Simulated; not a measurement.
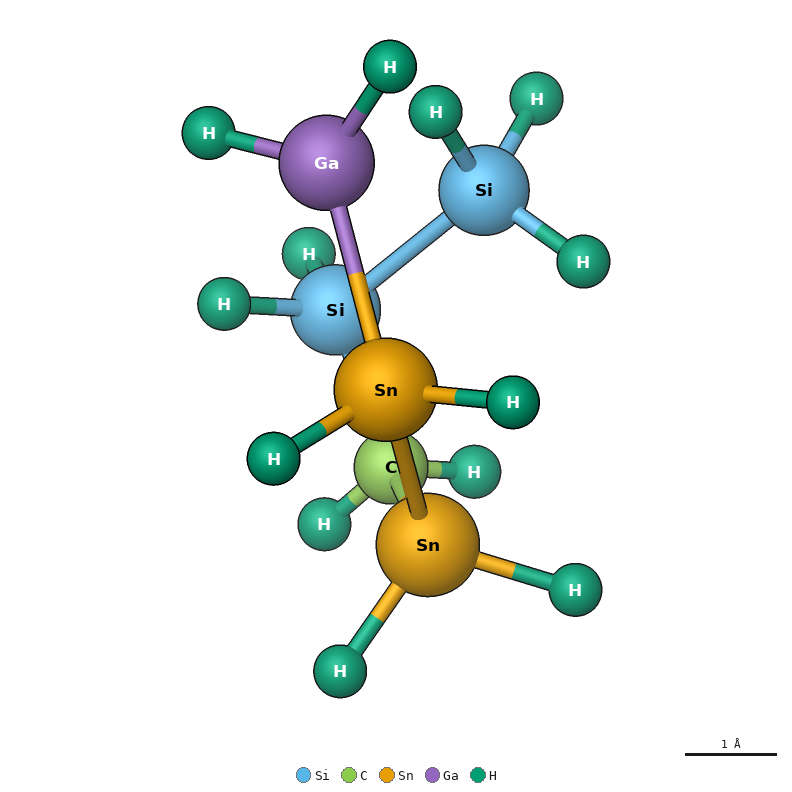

Starting geometry of the run.

Input:

```yaml
crystal:
  periodic: [false, false, false]
  atoms:
    - {symbol: Si, position_ang: [-1.808822, -0.580627, 0.732052]}
    - {symbol: Si, position_ang: [0.349335, -1.136054, 1.487530]}
    - {symbol: C, position_ang: [1.267775, -1.988956, 0.116599]}
    - {symbol: Sn, position_ang: [1.501989, -0.720445, -1.631671]}
    - {symbol: Sn, position_ang: [0.346529, 1.806192, -1.381758]}
    - {symbol: Ga, position_ang: [-1.091068, 2.466403, 0.720996]}
    - {symbol: H, position_ang: [-2.198397, 0.861135, 1.024735]}
    - {symbol: H, position_ang: [-2.887617, -1.329892, 1.431300]}
    - {symbol: H, position_ang: [-1.981389, -0.747320, -0.735317]}
    - {symbol: H, position_ang: [0.175025, -1.978315, 2.706029]}
    - {symbol: H, position_ang: [1.043370, 0.116157, 1.888574]}
    - {symbol: H, position_ang: [0.745703, -2.893129, -0.204133]}
    - {symbol: H, position_ang: [2.267708, -2.277769, 0.449267]}
    - {symbol: H, position_ang: [0.806836, -1.575946, -2.944145]}
    - {symbol: H, position_ang: [3.186602, -0.597941, -1.918189]}
    - {symbol: H, position_ang: [-0.545930, 2.002397, -2.834572]}
    - {symbol: H, position_ang: [1.670112, 2.893953, -1.507208]}
    - {symbol: H, position_ang: [-2.425534, 3.253775, 0.460062]}
    - {symbol: H, position_ang: [-0.422226, 2.426392, 2.139858]}
basis:
  gaussian: {orbitals: def2-SVP}
hamiltonian: {xc: {name: PBE}, dispersion: d3bjatm}
md: {timestep: 1 fs, n_steps: 20, ensemble: nvt_nose_hoover, temperature: 1500, initial_velocities: maxwell_boltzmann, seed: 464}
```

It was started with:

```sh
dft run in.yaml --threads 4 --pin off --events-out ev --progress --plain --max-ram 66560MiB --backend cuda --devices 0, --max-vram 37GiB
```

What the program printed (its end):

```
mean field -81011.51545301 eV, -2977.1182813207 hartree, gradient 2.4e-5 eV, S^2 0.000000; 1 other end points of the search recorded, 0 dependent functions left out
the calculation of the forces begins
reference -81011.51551440 eV, -2977.1182835766 hartree; 61, 61 occupied and 138, 138 virtual orbitals, 2241 factors
md step    20: t =    20.00 fs  T =   769.3 K  F+E_penalty+E_count = -81012.17112082 eV  E_kin = 1.690528 eV  conserved = -81010.50297058 eV  (31 SCF iters, 3 dispersion substeps)
Total energy: -81012.17118221 eV, -2977.1423789242 hartree
Atom 0 at    -1.943583    -0.529491     0.808522 Å, force    -2.602366     0.291607    -1.346227 eV/Å
Atom 1 at     0.207324    -1.063349     1.487335 Å, force     0.738796    -1.246653     0.996033 eV/Å
Atom 2 at     1.266472    -1.892096     0.180271 Å, force    -1.415537     0.931402    -0.765548 eV/Å
Atom 3 at     1.593005    -0.675198    -1.694216 Å, force    -0.741376    -0.759932     0.257103 eV/Å
Atom 4 at     0.289968     1.712013    -1.371592 Å, force     0.240816     0.396559     0.242380 eV/Å
Atom 5 at    -1.053209     2.469264     0.760073 Å, force     0.857999     0.309782     0.096716 eV/Å
Atom 6 at    -2.048807     1.050313     1.068829 Å, force    -0.313807    -0.570515    -0.079189 eV/Å
Atom 7 at    -3.379983    -0.745266     1.598750 Å, force     1.625201    -0.175253    -0.739657 eV/Å
Atom 8 at    -2.256895    -0.682579    -0.838217 Å, force     0.341692     0.134847     1.983178 eV/Å
Atom 9 at     0.203687    -1.693133     2.940780 Å, force    -0.182023     0.211858    -1.012670 eV/Å
Atom 10 at     0.626400     0.326061     1.725295 Å, force     0.395943     0.474286     0.098653 eV/Å
Atom 11 at     0.854338    -2.791907    -0.258632 Å, force    -0.350972    -0.916282     0.025497 eV/Å
Atom 12 at     2.295872    -2.041416     0.421914 Å, force     1.192865    -0.298899     0.786806 eV/Å
Atom 13 at     1.014785    -1.526991    -3.090861 Å, force    -0.323014    -0.164537     0.007338 eV/Å
Atom 14 at     3.193419    -1.183375    -1.809437 Å, force     0.941284     0.399458    -0.090871 eV/Å
Atom 15 at    -0.014972     2.209367    -2.946962 Å, force    -0.301346     0.200313    -0.757254 eV/Å
Atom 16 at     1.798939     2.492101    -1.093332 Å, force     0.279675     0.481316     0.161936 eV/Å
Atom 17 at    -1.769266     3.841636     1.025286 Å, force    -0.384805    -0.127786    -0.232317 eV/Å
Atom 18 at    -0.032674     1.858855     1.794498 Å, force     0.000975     0.428430     0.368093 eV/Å
Dipole moment:    -0.284906    -0.366043     0.218885 e Å
```

Self-consistency was reached.

The run behind this (19 atoms in its input) took 33 s of wall time on one NVIDIA H100 GPU, with 4 threads of AMD EPYC 7R13. The host and GPU were shared, and the program was a development build.
